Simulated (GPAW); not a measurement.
# SrCl2 (1T monolayer): changed settings of a GW run in GPAW

Aim: change inputs of a GW run on SrCl2 (1T monolayer) and see what moves.

Program: GPAW 26.7.0. Level of theory: LDA and many-body steps on it, plane waves. Results are calculated unless marked as measured.

## Step 1: Set-up

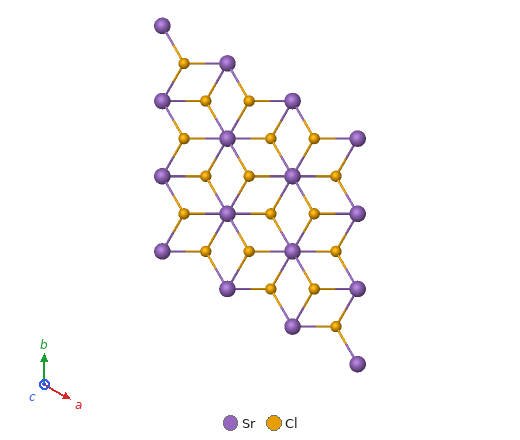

The cell as given, from above (strontium purple, chlorine orange). 3×3×1 cells are drawn. Some periodic images of atoms are drawn too.

The cell holds 3 atoms: 1 Sr and 2 Cl. Its edges and angles: a = 4.305 Å, b = 4.305 Å, c = 14.400 Å, α = 90.0°, β = 90.0°, γ = 120.0°. Vacuum lies along c.

Coordinates:

```cif
data_structure
_symmetry_space_group_name_H-M 'P 1'
_symmetry_Int_Tables_number 1
_cell_length_a 4.3053
_cell_length_b 4.3053
_cell_length_c 14.4000
_cell_angle_alpha 90.000
_cell_angle_beta 90.000
_cell_angle_gamma 120.000
_cell_volume 231.16
loop_
_atom_site_label
_atom_site_type_symbol
_atom_site_fract_x
_atom_site_fract_y
_atom_site_fract_z
_atom_site_occupancy
Sr1 Sr 0.00000 0.00000 0.50000 1
Cl2 Cl 0.33333 0.66667 0.59552 1
Cl3 Cl 0.66667 0.33333 0.40448 1
```

The structure was relaxed with LDA. The runs that relaxed it are not among those shown.

## Step 2: Base

This step: GPAW 26.7.0; G0W0 on LDA, plane waves, PAW.

Now the one-shot GW correction: screening in the RPA, then the self-energy of the levels asked for.

File run.py:

```python
import json
import numpy as np
from gpaw.mpi import world
from gpaw.response.g0w0 import G0W0

gw = G0W0('full.gpw',
    filename='gw',
    kpts=[0, 2],
    bands=(10, 14),
    ecut=24,
    nbands=61,
    truncation='2D',
    integrate_gamma='sphere',
    q0_correction=True,
    frequencies={'type': 'nonlinear', 'domega0': 0.15, 'omega2': 15.0},
    eta=0.1,
    nblocksmax=True)
gw.calculate()
res = {mode: {k: v for k, v in r.items() if k != 'sigma_eskwn'}
       for mode, r in gw.all_results.items()}

if world.rank == 0:
    with open('result.json', 'w') as f:
        json.dump(res, f, default=lambda x: x.tolist())
```

Run with:

```console
$ mpirun -n 8 gpaw python run.py
```

Numbers of over 12 decimals in the logs are rounded to 6 here.

What it wrote:

```text
Using integrator: PointIntegrator
NonLinearFrequencyDescriptor(from 0.000 to 56.379 eV, 148 points)
Nonperiodic BCs:  [False False  True]
Using integrator: PointIntegrator
NonLinearFrequencyDescriptor(from 0.000 to 56.379 eV, 148 points)
Nonperiodic BCs:  [False False  True]
Applying analytical 2D correction to W:
    Evaluating Gamma point contribution to W on a 21x21x1 grid
  ___  _ _ _
 |   || | | |
 | | || | | |
 |__ ||_____|
 |___|

BZ k-points: Symmetries present (total): 12

  [... matrices ...]
36 k-points: 6 x 6 x 1 Monkhorst-Pack grid + [1/12,1/12,0.000000]
7 k-points in the irreducible part of the Brillouin zone
       k-points in crystal coordinates                weights
   0:     0.00000000    0.00000000    0.00000000          1/36
   1:     0.16666667    0.00000000    0.00000000          6/36
   2:     0.33333333   -0.16666667    0.00000000          6/36
   3:     0.33333333    0.00000000    0.00000000          6/36
   4:     0.33333333    0.33333333    0.00000000          2/36
   5:     0.50000000    0.33333333    0.00000000         12/36
   6:     0.50000000    0.50000000    0.00000000          3/36

Distributing spins, k-points and bands (1 x 2 x 4) over 1 process
Number of blocks: 8

Quasi particle states:
k-points (IBZ indices): [0, 2]
Band range: (10, 14)
  [... matrices ...]
Computational parameters:
Plane wave cut-off: 24 eV
Number of bands: 61
Coulomb cutoff: 2D
Broadening: 0.1 eV

fxc modes: GW
Kernel: RPA
Using full-frequency real axis integration
Summing all q:

Calculating screened Coulomb potential
2D Coulomb truncation
NonLinearFrequencyDescriptor(from 0.000 to 56.379 eV, 148 points)
Removing empty qpoint cache files...

Calculating chi0 body with:
    Ground state adapter containing:
    Number of spins: 1
    Number of kpoints: 36
    Number of irreducible kpoints: 7
    Number of completely occupied states: 12
    Number of partially occupied states: 12
    Occupied states memory: 7.59375 M / cpu

    Linear response parametrization:
    q_c: [1.3877787807814457e-17, 1.3877787807814457e-17, 0.0]
    Number of frequency points: 148
    Planewave cutoff: 24.0
    Number of bands: 61
    Number of planewaves: 65
    Broadening (eta): 0.1
    comm.size: 8
    kncomm.size: 1
    blockcomm.size: 8

    Memory estimate of potentially large arrays:
        chi0_wGG: 1.192665 M / cpu
Integrating chi0 body.

Symmetries of q_c:
    Direct symmetries (Uq -> q): 12
    Indirect symmetries (TUq -> q): 0
In total 12 allowed symmetries.

  [... matrices ...]
7 groups of equivalent kpoints. 80.555556% reduction.

Integral kind: spectral function
Integrating chi0 head and wings.

Symmetries of q_c:
    Direct symmetries (Uq -> q): 12
    Indirect symmetries (TUq -> q): 0
In total 12 allowed symmetries.

  [... matrices ...]
7 groups of equivalent kpoints. 80.555556% reduction.

Integral kind: spectral function wings

Calculating chi0 body with:
    Ground state adapter containing:
    Number of spins: 1
    Number of kpoints: 36
    Number of irreducible kpoints: 7
    Number of completely occupied states: 12
    Number of partially occupied states: 12
[... the further q-points ...]

Results:
f:      Occupation numbers
eps:     KS-eigenvalues [eV]
vxc:     KS vxc [eV]
exx:     Exact exchange [eV]
sigma:   Self-energies [eV]
dsigma:  Self-energy derivatives
Z:       Renormalization factors
qp:      QP-energies [eV]

k-point 0 (0): (0.000, 0.000, 0.000)                GW
band       f     eps     vxc     exx   sigma  dsigma       Z      qp
                                                                   GW
  10   1.000  -5.024 -16.863 -21.024   2.323  -0.202   0.832  -6.554
  11   1.000  -5.024 -16.863 -21.024   2.322  -0.202   0.832  -6.554
  12   0.000   0.879  -8.142  -4.005  -2.090  -0.126   0.888   2.697
  13   0.000   1.945 -11.820  -6.124  -2.286  -0.157   0.864   4.891

k-point 1 (2): (0.333, -0.167, 0.000)                GW
band       f     eps     vxc     exx   sigma  dsigma       Z      qp
                                                                   GW
  10   1.000  -5.300 -16.438 -20.639   2.311  -0.209   0.827  -6.864
  11   1.000  -4.893 -16.623 -20.840   2.319  -0.206   0.829  -6.466
  12   0.000   1.623 -11.435  -6.146  -2.162  -0.157   0.865   4.326
  13   0.000   1.948 -10.153  -5.120  -2.181  -0.149   0.870   4.430
```

Wall time 69 s (8 MPI ranks of Intel Xeon Platinum 8375C at 2.90GHz (Ice Lake), shared host); peak memory 2.9 GiB; 9.2 min of CPU time.

This step gave:

```
G0W0 gap on the points computed              : 9.163 eV
least direct G0W0 gap on the computed points : 9.251 eV
Z at the valence top                         : 0.8291
Z at the conduction bottom                   : 0.8880
starting gap on the mesh                     : 5.772 eV
k of the valence top                         : 0.3333, -0.1667, 0
k of the conduction bottom                   : 0, 0, 0
```

The gap on the mesh goes from 5.77 eV to 9.16 eV, a correction of +3.39 eV.

## Step 3: Unknown kernel

This step: G0W0 with a vertex from the B3LYP kernel on LDA, plane waves, PAW.

run.py: that of step 2 with these lines changed.

```diff
@@ -9,4 +9,4 @@
     bands=(10, 14),
-    ecut=24,
-    nbands=61,
+    ecut=32,
+    nbands=95,
     truncation='2D',
@@ -16,3 +16,4 @@
     eta=0.1,
-    nblocksmax=True)
+    nblocksmax=True,
+    xc='B3LYP')
 gw.calculate()
```

Run with:

```console
$ mpirun -n 8 gpaw python run.py
```

What it wrote:

```text
Using integrator: PointIntegrator
NonLinearFrequencyDescriptor(from 0.000 to 64.950 eV, 156 points)
Nonperiodic BCs:  [False False  True]
Using integrator: PointIntegrator
NonLinearFrequencyDescriptor(from 0.000 to 64.950 eV, 156 points)
Nonperiodic BCs:  [False False  True]

--- the script ended with ---
AttributeError: 'XCFlags' object has no attribute 'xc'
```

It took 18 s on 8 MPI ranks; peak memory 1.7 GiB.

The run stopped with an error after 18 s.

The program's words: AttributeError: 'XCFlags' object has no attribute 'xc'

The fault put into this input: unknown kernel.

## Step 4: The runs together

Times are wall times on 8 MPI ranks of Intel Xeon Platinum 8375C at 2.90GHz (Ice Lake), shared host, good to a factor of about two.

```tsv
run	mesh	bands	screening cutoff (eV)	DFT gap (eV)	gap on the mesh (eV)	direct (eV)	time
base	6×6×1	61	24	5.772	9.163	9.251	69 s
```

## Step 5: What came out

* base: 9.163 eV
* known limits: not at the basis limit; no spin-orbit coupling

What this shows: Bands and cutoff are finite, so the gap is not at the basis limit. The miss can reach some tenths of an eV and take either sign; the mesh is an error of its own. These stock PAW sets were not made for GW. In the G0W0 run levels were corrected at 2 k points alone, so a gap called «on the mesh» is the least over those, and an edge elsewhere would be missed. Mesh or cutoff lie under what a gap needs, so these runs test behaviour and cost; their gaps are not to be quoted. The many-body steps are scalar-relativistic: spin-orbit coupling is not in them.

[Paths, hosts, dates, memory and timing lines, banners, echoed tables and standing remarks are left out of the program output.]

[Logs are printed without paths, hosts, clocks, repeated set-up lines and the standing remarks that a program may print on its own settings, such as how far it seeks lower states.]

[Runs of the session that timed out or met a known fault of the program may be left out.]

[Hosts, paths, dates, database ids (printed as entryN), source tags and the programs' standing remarks are cut or masked in the printed files.]
